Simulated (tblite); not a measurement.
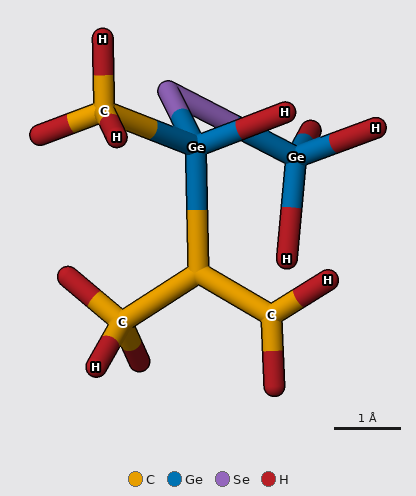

**Figure 1.** The starting structure (stick view, seen at a tilt). Sticks mark near contacts.

**Run report: C$_{4}$H$_{12}$Ge$_{2}$Se, geometry relaxation**

The run: geometry relaxation of C$_{4}$H$_{12}$Ge$_{2}$Se, SMILES C=[C](C)[Ge@H]([CH3])[Se][GeH3]. Method and program: GFN2-xTB geometry optimisation, gas phase (tblite 0.8.0).

### Log
```
step      E/eV     max force
  0    -590.70302    2.023
  1    -590.78443    1.494
  2    -590.82566    0.411
  3    -590.84515    0.326
  4    -590.86576    0.346
  5    -590.87188    0.181
  6    -590.87605    0.155
  7    -590.87901    0.176
  8    -590.88318    0.206
  9    -590.88666    0.142
 10    -590.88921    0.136
 11    -590.89053    0.099
 12    -590.89131    0.084
 13    -590.89195    0.097
 14    -590.89265    0.091
 15    -590.89356    0.108
 16    -590.89462    0.139
 17    -590.89557    0.107
 18    -590.89631    0.087
 19    -590.89703    0.083
 20    -590.89790    0.108
 21    -590.89894    0.128
 22    -590.89999    0.092
 23    -590.90088    0.085
 24    -590.90167    0.087
 25    -590.90247    0.085
 26    -590.90331    0.075
 27    -590.90421    0.084
 28    -590.90518    0.123
 29    -590.90611    0.115
 30    -590.90681    0.063
 31    -590.90720    0.052
 32    -590.90742    0.036
 33    -590.90742    0.036
 34    -590.90751    0.031
 35    -590.90773    0.037
 36    -590.90782    0.034
 37    -590.90805    0.051
 38    -590.90825    0.054
 39    -590.90838    0.037
 40    -590.90850    0.035
 41    -590.90862    0.043
 42    -590.90875    0.040
 43    -590.90887    0.039
 44    -590.90900    0.029
 45    -590.90913    0.029
 46    -590.90926    0.033
 47    -590.90940    0.045
 48    -590.90955    0.044
 49    -590.90972    0.033
 50    -590.90992    0.043
 51    -590.91018    0.047
 52    -590.91044    0.047
 53    -590.91066    0.039
 54    -590.91086    0.053
 55    -590.91112    0.066
 56    -590.91145    0.060
 57    -590.91178    0.050
 58    -590.91206    0.039
 59    -590.91229    0.036
 60    -590.91257    0.042
 61    -590.91296    0.060
 62    -590.91345    0.066
 63    -590.91399    0.053
 64    -590.91464    0.065
 65    -590.91547    0.071
 66    -590.91640    0.121
 67    -590.91734    0.130
 68    -590.91881    0.106
 69    -590.92069    0.149
 70    -590.92191    0.096
 71    -590.92390    0.116
 72    -590.92661    0.119
 73    -590.92840    0.140
 74    -590.93059    0.143
 75    -590.93394    0.142
 76    -590.94021    0.142
 77    -590.94161    0.289
 78    -590.94543    0.108
 79    -590.94739    0.073
 80    -590.94886    0.087
 81    -590.94977    0.097
 82    -590.95097    0.093
 83    -590.95169    0.076
 84    -590.95229    0.067
 85    -590.95293    0.069
 86    -590.95360    0.079
 87    -590.95427    0.085
 88    -590.95464    0.075
 89    -590.95510    0.049
 90    -590.95544    0.048
 91    -590.95582    0.045
 92    -590.95628    0.067
 93    -590.95686    0.081
 94    -590.95739    0.066
 95    -590.95777    0.037
 96    -590.95806    0.035
 97    -590.95834    0.056
 98    -590.95855    0.074
 99    -590.95882    0.052
100    -590.95901    0.032
101    -590.95923    0.044
102    -590.95951    0.057
103    -590.95993    0.075
104    -590.96026    0.059
105    -590.96047    0.030
106    -590.96063    0.036
107    -590.96084    0.040
108    -590.96113    0.059
109    -590.96143    0.048
110    -590.96163    0.032
111    -590.96176    0.033
112    -590.96189    0.034
113    -590.96203    0.032
114    -590.96216    0.027
115    -590.96224    0.021
116    -590.96231    0.020
117    -590.96239    0.027
118    -590.96249    0.025
119    -590.96257    0.020
120    -590.96262    0.015
121    -590.96265    0.018
122    -590.96269    0.017
123    -590.96273    0.014
124    -590.96277    0.012
125    -590.96280    0.011
126    -590.96283    0.018
127    -590.96288    0.024
128    -590.96294    0.022
129    -590.96299    0.016
130    -590.96303    0.011
131    -590.96306    0.011
132    -590.96308    0.014
133    -590.96311    0.015
134    -590.96314    0.012
135    -590.96316    0.011
136    -590.96317    0.009
137    -590.96319    0.007
138    -590.96320    0.008
139    -590.96321    0.008
140    -590.96323    0.010
141    -590.96324    0.009
142    -590.96325    0.009
143    -590.96326    0.011
144    -590.96328    0.010
145    -590.96329    0.010
146    -590.96332    0.011
147    -590.96334    0.013
148    -590.96337    0.016
149    -590.96340    0.015
150    -590.96343    0.012
151    -590.96345    0.012
152    -590.96347    0.010
153    -590.96348    0.009
154    -590.96350    0.011
155    -590.96351    0.010
156    -590.96352    0.009
157    -590.96353    0.008
158    -590.96354    0.007
159    -590.96354    0.007
160    -590.96355    0.005
161    -590.96355    0.004
162    -590.96355    0.003
```

### Trajectory as extended XYZ (Å, eV, eV/Å), 12 frames, from step=0 to step=162
```
19
Properties=species:S:1:pos:R:3:forces:R:3 step=0 energy=-590.70302
C    -0.5526   -0.6541    1.9235   -0.1660   0.2590  -1.0400
C    -0.7473   -0.3478    0.6247    0.1780  -0.7950   1.8520
C    -1.7131   -1.1298   -0.1928   -0.7950  -0.0170  -0.4810
Ge    0.2709    1.0859   -0.1752    0.5500   0.1780   0.3370
C    -0.9496    2.4497   -0.7946   -0.4150   0.7470  -0.6550
Se    1.5107    0.2386   -1.9847    0.3520  -0.2690   0.0550
Ge    2.6562   -1.2404   -0.5534   -0.0390  -0.0810   0.0970
H    -1.1145   -1.4513    2.3961    0.1310   0.1390   0.0350
H     0.1557   -0.0995    2.5281   -0.1430  -0.1430  -0.0820
H    -1.4383   -2.1996   -0.2117   -0.2000   0.4840  -0.0190
H    -2.7446   -1.0285    0.2312    0.7880  -0.1870  -0.3500
H    -1.7415   -0.7484   -1.2369    0.0270  -0.2960   0.5540
H     1.2316    1.6939    0.8894   -0.1590  -0.2020  -0.2090
H    -1.5364    2.8409    0.0482    0.1700  -0.1050  -0.4010
H    -1.6355    2.0244   -1.5570    0.3650   0.4280   0.4470
H    -0.3702    3.2792   -1.2475   -0.5360  -0.3780   0.1750
H     3.3105   -0.4399    0.6088   -0.2320  -0.3660  -0.3900
H     1.6486   -2.2716    0.0385    0.4710   0.3610  -0.1730
H     3.7498   -1.9924   -1.3423   -0.3460   0.2450   0.2480
19
Properties=species:S:1:pos:R:3:forces:R:3 step=14 energy=-590.89265
C    -0.5583   -0.6793    1.9543    0.0190  -0.0080   0.0360
C    -0.7468   -0.3912    0.6766   -0.0430  -0.0040   0.0140
C    -1.7190   -1.1337   -0.1880   -0.0240  -0.0130  -0.0210
Ge    0.2585    1.0916   -0.1639    0.0220  -0.0120  -0.0400
C    -0.9596    2.4981   -0.8345   -0.0360   0.0280  -0.0120
Se    1.5625    0.2337   -1.9711   -0.0060  -0.0270   0.0870
Ge    2.6568   -1.2460   -0.5599   -0.0090   0.0280  -0.0240
H    -1.1038   -1.4622    2.4613    0.0050  -0.0190  -0.0260
H     0.1526   -0.1298    2.5512    0.0170   0.0150   0.0140
H    -1.4693   -2.1932   -0.2329    0.0220  -0.0100   0.0270
H    -2.7309   -1.0461    0.2050   -0.0080   0.0080   0.0180
H    -1.7105   -0.7430   -1.2049    0.0120   0.0190  -0.0290
H     1.2338    1.6521    0.8747   -0.0130   0.0150   0.0130
H    -1.5426    2.8734    0.0019   -0.0230   0.0300  -0.0180
H    -1.6411    2.0860   -1.5742    0.0000   0.0100  -0.0090
H    -0.4238    3.3278   -1.2862    0.0390  -0.0350   0.0040
H     3.2946   -0.5044    0.5832    0.0160  -0.0220   0.0000
H     1.7159   -2.2582    0.0334    0.0120  -0.0160  -0.0210
H     3.7211   -1.9663   -1.3334   -0.0030   0.0120  -0.0140
19
Properties=species:S:1:pos:R:3:forces:R:3 step=29 energy=-590.90611
C    -0.5524   -0.7072    1.9778    0.0150   0.0110  -0.0540
C    -0.7794   -0.3859    0.7130    0.0230   0.0540   0.0230
C    -1.7296   -1.1382   -0.1673    0.0000  -0.0100   0.0030
Ge    0.2055    1.1195   -0.1252   -0.0910  -0.0170   0.0680
C    -0.9666    2.5323   -0.8732    0.0200   0.0040  -0.0130
Se    1.5256    0.2420   -1.8987    0.0500  -0.0050  -0.0160
Ge    2.6731   -1.2615   -0.5624    0.0230  -0.0050  -0.0140
H    -1.0501   -1.5334    2.4657   -0.0030   0.0200  -0.0160
H     0.1450   -0.1424    2.5782   -0.0090  -0.0180   0.0010
H    -1.4708   -2.1947   -0.1897   -0.0030  -0.0640   0.0000
H    -2.7515   -1.0513    0.1985   -0.0070   0.0210   0.0280
H    -1.6980   -0.7585   -1.1888    0.0170   0.0120   0.0000
H     1.1583    1.7100    0.9178   -0.0010  -0.0010   0.0150
H    -1.5681    2.9715   -0.0824    0.0060  -0.0150  -0.0050
H    -1.6307    2.1286   -1.6333    0.0160  -0.0110   0.0110
H    -0.3634    3.3138   -1.3266   -0.0020   0.0090  -0.0150
H     3.3454   -0.5907    0.6047   -0.0200   0.0160  -0.0120
H     1.7709   -2.3281   -0.0083   -0.0120  -0.0150  -0.0020
H     3.7271   -1.9164   -1.4074   -0.0190   0.0120  -0.0020
19
Properties=species:S:1:pos:R:3:forces:R:3 step=44 energy=-590.90900
C    -0.5453   -0.7117    1.9767   -0.0110  -0.0020  -0.0160
C    -0.7780   -0.3858    0.7148    0.0140   0.0240   0.0070
C    -1.7307   -1.1418   -0.1601    0.0030   0.0010   0.0160
Ge    0.1975    1.1256   -0.1119    0.0080   0.0030  -0.0020
C    -0.9617    2.5353   -0.8831    0.0050   0.0000   0.0000
Se    1.5439    0.2664   -1.8841   -0.0130   0.0120  -0.0070
Ge    2.6713   -1.2643   -0.5680    0.0070  -0.0020   0.0040
H    -1.0462   -1.5400    2.4563    0.0080  -0.0090   0.0170
H     0.1485   -0.1500    2.5841   -0.0060  -0.0100  -0.0160
H    -1.4850   -2.2029   -0.1673   -0.0080  -0.0130  -0.0070
H    -2.7505   -1.0362    0.2075   -0.0140   0.0100  -0.0060
H    -1.6927   -0.7716   -1.1852    0.0070  -0.0130   0.0120
H     1.1369    1.7086    0.9477   -0.0030   0.0090   0.0020
H    -1.5695    2.9834   -0.1027   -0.0060  -0.0060   0.0010
H    -1.6188    2.1200   -1.6428    0.0020  -0.0070   0.0020
H    -0.3567    3.3117   -1.3428    0.0100  -0.0030  -0.0070
H     3.3327   -0.5881    0.6014   -0.0010  -0.0190   0.0020
H     1.7712   -2.3414   -0.0252   -0.0020   0.0160  -0.0100
H     3.7233   -1.9079   -1.4226    0.0000   0.0090   0.0080
19
Properties=species:S:1:pos:R:3:forces:R:3 step=58 energy=-590.91206
C    -0.5267   -0.7280    1.9766    0.0030   0.0050   0.0130
C    -0.7698   -0.3945    0.7191   -0.0240  -0.0150  -0.0110
C    -1.7394   -1.1418   -0.1444   -0.0140  -0.0100  -0.0090
Ge    0.2040    1.1272   -0.0936   -0.0260   0.0100  -0.0110
C    -0.9539    2.5180   -0.8937   -0.0120   0.0200  -0.0120
Se    1.5778    0.3326   -1.8724    0.0090   0.0050   0.0060
Ge    2.6672   -1.2428   -0.5801   -0.0090   0.0000   0.0000
H    -1.0257   -1.5544    2.4620    0.0180   0.0010  -0.0020
H     0.1766   -0.1685    2.5742    0.0070  -0.0130   0.0210
H    -1.5539   -2.2146   -0.0986    0.0090   0.0110  -0.0030
H    -2.7622   -0.9686    0.1905    0.0110   0.0370   0.0010
H    -1.6615   -0.8198   -1.1831    0.0170  -0.0130  -0.0010
H     1.1137    1.7162    0.9880    0.0080   0.0030  -0.0050
H    -1.5753    2.9855   -0.1360   -0.0120  -0.0190   0.0070
H    -1.5951    2.0779   -1.6532   -0.0180   0.0110   0.0040
H    -0.3462    3.2847   -1.3661    0.0130   0.0020  -0.0080
H     3.3084   -0.6161    0.6268   -0.0010  -0.0100   0.0050
H     1.7213   -2.3069   -0.0981    0.0190  -0.0210   0.0040
H     3.7310   -1.8770   -1.4253    0.0010  -0.0050   0.0010
19
Properties=species:S:1:pos:R:3:forces:R:3 step=73 energy=-590.92840
C    -0.4363   -0.7946    1.9753    0.0030   0.0250   0.0080
C    -0.7414   -0.4162    0.7442   -0.0290   0.0340   0.0540
C    -1.7494   -1.1174   -0.1075    0.0930   0.0590   0.0010
Ge    0.1621    1.1532   -0.0758    0.0140   0.0610   0.0690
C    -1.0083    2.5042   -0.9412    0.0370   0.0110   0.0210
Se    1.6791    0.4763   -1.7829   -0.0180  -0.0650  -0.0170
Ge    2.6560   -1.2376   -0.5790    0.0650  -0.0740  -0.0050
H    -0.8929   -1.6499    2.4544   -0.0040   0.0180  -0.0630
H     0.2733   -0.2428    2.5727    0.0510   0.0020  -0.0250
H    -1.8190   -2.1733    0.1393   -0.0110  -0.0440   0.0070
H    -2.7295   -0.6650    0.0333   -0.0530   0.0420   0.0080
H    -1.4796   -1.0047   -1.1558   -0.0140  -0.0880  -0.1080
H     1.0341    1.7968    1.0109   -0.0680   0.0070  -0.0020
H    -1.6344    2.9996   -0.2046   -0.0270  -0.0440  -0.0150
H    -1.6385    2.0598   -1.7093    0.0270  -0.0210   0.0850
H    -0.3784    3.2525   -1.4157   -0.0020   0.0130  -0.0140
H     3.2361   -0.7801    0.7310   -0.0110   0.0360  -0.0120
H     1.6952   -2.3515   -0.2698   -0.0390   0.0020  -0.0130
H     3.7619   -1.8000   -1.4271   -0.0140   0.0260   0.0210
19
Properties=species:S:1:pos:R:3:forces:R:3 step=88 energy=-590.95464
C    -0.3514   -0.8264    1.9378    0.0040   0.0130  -0.0030
C    -0.7208   -0.3884    0.7446   -0.0080  -0.0160   0.0170
C    -1.7479   -1.0736   -0.0944    0.0030   0.0040  -0.0040
Ge    0.1513    1.2122   -0.0364    0.0350  -0.0660  -0.0080
C    -1.0439    2.4989   -0.9474    0.0000   0.0090   0.0030
Se    1.7026    0.5033   -1.7117   -0.0110   0.0150   0.0170
Ge    2.6421   -1.2756   -0.5678    0.0230  -0.0010  -0.0240
H    -0.7825   -1.7096    2.3884    0.0150   0.0210  -0.0140
H     0.3905   -0.3027    2.5221    0.0050  -0.0050   0.0000
H    -2.0287   -2.0347    0.3341   -0.0220   0.0230  -0.0300
H    -2.6383   -0.4470   -0.1736    0.0220  -0.0130  -0.0030
H    -1.3657   -1.2319   -1.1049    0.0090   0.0000   0.0230
H     0.9396    1.8990    1.0820    0.0150  -0.0150  -0.0220
H    -1.6978    2.9865   -0.2312   -0.0260  -0.0020   0.0040
H    -1.6500    1.9985   -1.6982   -0.0040  -0.0130   0.0120
H    -0.4458    3.2564   -1.4463    0.0000   0.0210  -0.0070
H     3.1560   -0.8799    0.7877   -0.0270   0.0010   0.0060
H     1.6824   -2.4203   -0.3946   -0.0150   0.0140   0.0200
H     3.7987   -1.7554   -1.3976   -0.0170   0.0090   0.0150
19
Properties=species:S:1:pos:R:3:forces:R:3 step=103 energy=-590.95993
C    -0.3120   -0.8391    1.9262   -0.0080   0.0080  -0.0160
C    -0.7033   -0.3902    0.7446    0.0380   0.0200  -0.0240
C    -1.7404   -1.0533   -0.0981    0.0010   0.0070   0.0120
Ge    0.1680    1.2112   -0.0353   -0.0500   0.0240  -0.0510
C    -1.0613    2.4813   -0.9379    0.0160  -0.0180   0.0100
Se    1.7220    0.5292   -1.7123   -0.0070  -0.0010  -0.0050
Ge    2.6162   -1.2683   -0.5620   -0.0090   0.0230   0.0130
H    -0.7359   -1.7211    2.3823   -0.0160  -0.0170  -0.0010
H     0.4471   -0.3229    2.4948    0.0040   0.0000   0.0120
H    -2.1190   -1.9592    0.3691   -0.0130  -0.0250   0.0190
H    -2.5715   -0.3686   -0.2709   -0.0050   0.0050   0.0070
H    -1.3192   -1.3089   -1.0716    0.0210   0.0010  -0.0150
H     0.9688    1.8878    1.0774    0.0070   0.0160   0.0010
H    -1.7342    2.9469   -0.2229    0.0180  -0.0180  -0.0030
H    -1.6519    1.9587   -1.6871    0.0090   0.0040   0.0150
H    -0.4910    3.2582   -1.4412   -0.0040  -0.0110   0.0260
H     3.0757   -0.8884    0.8175    0.0000   0.0040  -0.0050
H     1.6382   -2.4009   -0.4208   -0.0100  -0.0070  -0.0050
H     3.7939   -1.7430   -1.3592    0.0090  -0.0170   0.0090
19
Properties=species:S:1:pos:R:3:forces:R:3 step=117 energy=-590.96239
C    -0.3072   -0.8369    1.9190   -0.0020   0.0030   0.0060
C    -0.6832   -0.3885    0.7325   -0.0020  -0.0040  -0.0020
C    -1.7242   -1.0504   -0.1063   -0.0010  -0.0080  -0.0090
Ge    0.1829    1.2058   -0.0615    0.0170   0.0110   0.0180
C    -1.0673    2.4749   -0.9221   -0.0030   0.0090  -0.0080
Se    1.7138    0.5066   -1.7520   -0.0060   0.0010   0.0060
Ge    2.6000   -1.2644   -0.5538   -0.0140  -0.0100   0.0050
H    -0.7478   -1.7152    2.3679    0.0030  -0.0010   0.0090
H     0.4489   -0.3288    2.4985    0.0080   0.0020  -0.0020
H    -2.1128   -1.9494    0.3681   -0.0040   0.0030   0.0060
H    -2.5476   -0.3581   -0.2863   -0.0080  -0.0090  -0.0010
H    -1.3020   -1.3190   -1.0764    0.0060   0.0030  -0.0120
H     0.9985    1.8963    1.0342    0.0010  -0.0130  -0.0060
H    -1.7383    2.9081   -0.1862   -0.0010   0.0000   0.0050
H    -1.6587    1.9689   -1.6807   -0.0050  -0.0080  -0.0100
H    -0.5125    3.2749   -1.4041    0.0020   0.0160   0.0010
H     3.0450   -0.8551    0.8216   -0.0050   0.0090   0.0010
H     1.6157   -2.3914   -0.4016    0.0010   0.0010   0.0000
H     3.7871   -1.7689   -1.3183    0.0110  -0.0040  -0.0080
19
Properties=species:S:1:pos:R:3:forces:R:3 step=132 energy=-590.96308
C    -0.3127   -0.8268    1.9190    0.0030   0.0010   0.0000
C    -0.6841   -0.3873    0.7275    0.0020   0.0000   0.0040
C    -1.7182   -1.0573   -0.1141    0.0100   0.0000   0.0000
Ge    0.1871    1.2041   -0.0695   -0.0030  -0.0080  -0.0020
C    -1.0654    2.4840   -0.9149    0.0010  -0.0020  -0.0010
Se    1.6955    0.4822   -1.7707   -0.0070  -0.0030   0.0010
Ge    2.5915   -1.2698   -0.5502    0.0110   0.0050  -0.0080
H    -0.7528   -1.7028    2.3738    0.0080   0.0060  -0.0020
H     0.4420   -0.3133    2.4961   -0.0060  -0.0010   0.0010
H    -2.0874   -1.9693    0.3512   -0.0030   0.0070   0.0010
H    -2.5557   -0.3782   -0.2796   -0.0040  -0.0080  -0.0040
H    -1.2959   -1.3041   -1.0901   -0.0040  -0.0010  -0.0020
H     1.0228    1.8770    1.0203    0.0010   0.0040   0.0040
H    -1.7415    2.8977   -0.1720    0.0030  -0.0020  -0.0050
H    -1.6505    1.9841   -1.6828    0.0010   0.0040  -0.0010
H    -0.5176    3.2980   -1.3817    0.0040  -0.0030   0.0080
H     3.0365   -0.8273    0.8149   -0.0040  -0.0040   0.0030
H     1.6157   -2.3999   -0.3759   -0.0070  -0.0020   0.0030
H     3.7811   -1.7818   -1.3085   -0.0040   0.0060   0.0020
19
Properties=species:S:1:pos:R:3:forces:R:3 step=147 energy=-590.96334
C    -0.3119   -0.8228    1.9202    0.0020   0.0010  -0.0010
C    -0.6849   -0.3880    0.7276    0.0010  -0.0030  -0.0030
C    -1.7141   -1.0630   -0.1157   -0.0050  -0.0060   0.0020
Ge    0.1854    1.2012   -0.0716    0.0050   0.0050  -0.0060
C    -1.0615    2.4880   -0.9125   -0.0020   0.0010   0.0010
Se    1.6794    0.4698   -1.7803   -0.0030   0.0110  -0.0060
Ge    2.5837   -1.2693   -0.5507    0.0050  -0.0100   0.0030
H    -0.7452   -1.7003    2.3777   -0.0030   0.0010   0.0000
H     0.4387   -0.3015    2.4954    0.0020  -0.0030   0.0090
H    -2.0824   -1.9748    0.3503   -0.0010  -0.0030   0.0070
H    -2.5542   -0.3876   -0.2846    0.0060  -0.0060  -0.0070
H    -1.2890   -1.3117   -1.0903   -0.0030   0.0070   0.0030
H     1.0286    1.8722    1.0140    0.0010  -0.0010   0.0020
H    -1.7450    2.8900   -0.1703   -0.0050   0.0050  -0.0020
H    -1.6384    1.9981   -1.6928    0.0000   0.0030  -0.0030
H    -0.5099    3.3092   -1.3617    0.0010   0.0000   0.0020
H     3.0228   -0.8208    0.8144   -0.0010   0.0020   0.0010
H     1.6111   -2.4019   -0.3718    0.0010  -0.0030  -0.0020
H     3.7771   -1.7776   -1.3046    0.0000  -0.0020   0.0000
19
Properties=species:S:1:pos:R:3:forces:R:3 step=162 energy=-590.96355
C    -0.3089   -0.8214    1.9222   -0.0010   0.0010   0.0010
C    -0.6840   -0.3889    0.7292    0.0010   0.0010   0.0000
C    -1.7106   -1.0707   -0.1117   -0.0010   0.0000   0.0010
Ge    0.1822    1.2022   -0.0728   -0.0020   0.0020   0.0010
C    -1.0598    2.4952   -0.9132    0.0010  -0.0010   0.0000
Se    1.6717    0.4700   -1.7846    0.0030  -0.0010  -0.0010
Ge    2.5764   -1.2704   -0.5545   -0.0010   0.0020  -0.0010
H    -0.7407   -1.6995    2.3800   -0.0010  -0.0010   0.0010
H     0.4404   -0.2991    2.4982    0.0000   0.0030   0.0010
H    -2.0860   -1.9744    0.3646   -0.0010  -0.0010   0.0020
H    -2.5460   -0.3943   -0.2974    0.0000  -0.0020  -0.0020
H    -1.2794   -1.3344   -1.0795    0.0000   0.0010  -0.0010
H     1.0275    1.8706    1.0133    0.0000  -0.0010  -0.0020
H    -1.7551    2.8883   -0.1773    0.0000  -0.0020   0.0020
H    -1.6239    2.0146   -1.7086    0.0010   0.0000   0.0000
H    -0.5021    3.3222   -1.3440   -0.0010   0.0010   0.0000
H     3.0044   -0.8199    0.8133    0.0020  -0.0020   0.0020
H     1.6079   -2.4078   -0.3827    0.0000   0.0000  -0.0020
H     3.7762   -1.7732   -1.3020    0.0010   0.0000  -0.0010
```

This output came from the following input.

### The input
```
{"job": {"xc": "GFN2-xTB", "basis": "xTB", "kind": "relax"}, "charge": 0, "multiplicity": 1}
C     -0.552600    -0.654100     1.923500
C     -0.747300    -0.347800     0.624700
C     -1.713100    -1.129800    -0.192800
Ge     0.270900     1.085900    -0.175200
C     -0.949600     2.449700    -0.794600
Se     1.510700     0.238600    -1.984700
Ge     2.656200    -1.240400    -0.553400
H     -1.114500    -1.451300     2.396100
H      0.155700    -0.099500     2.528100
H     -1.438300    -2.199600    -0.211700
H     -2.744600    -1.028500     0.231200
H     -1.741500    -0.748400    -1.236900
H      1.231600     1.693900     0.889400
H     -1.536400     2.840900     0.048200
H     -1.635500     2.024400    -1.557000
H     -0.370200     3.279200    -1.247500
H      3.310500    -0.439900     0.608800
H      1.648600    -2.271600     0.038500
H      3.749800    -1.992400    -1.342300
```

The first line tells a small driver script what to run in tblite; the rest is the geometry in Å.

Launched with:
```bash
OMP_NUM_THREADS=1 python <driver script> task.json out
```

### Key numbers

```tsv
quantity	value
outcome	converged
total energy	−590.9636 eV
hardware	1 CPU thread, shared host
wall time	5 s
peak memory	1.1 GiB
```

Hardware: one thread of Intel Xeon at 2.5 GHz. The machine was shared with other jobs.
